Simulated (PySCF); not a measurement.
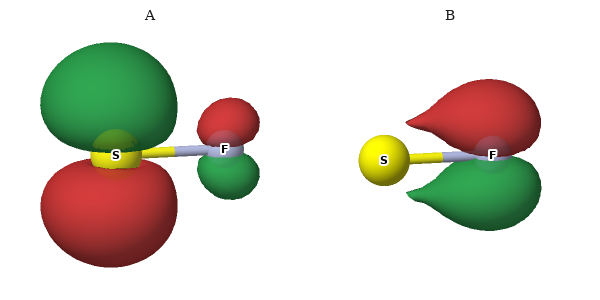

Figure 1: SF (charge −1). Two frontier orbitals, each drawn at the value that holds 80 % of its norm (green and red are the two phases), in no order; of a degenerate pair one member is drawn.

All numbers below come from PySCF, PBE0/def2-TZVPPD, non-relativistic Hamiltonian with scalar-relativistic core potentials where named, at a bond length of 1.714 Å.

Question: Name the orbitals and rank them from lowest to highest energy.

Answer: Orbital B: π, occupied, −5.86 eV; mainly on F (90 %).
Orbital A: π, occupied, −0.05 eV; mainly on S (95 %).
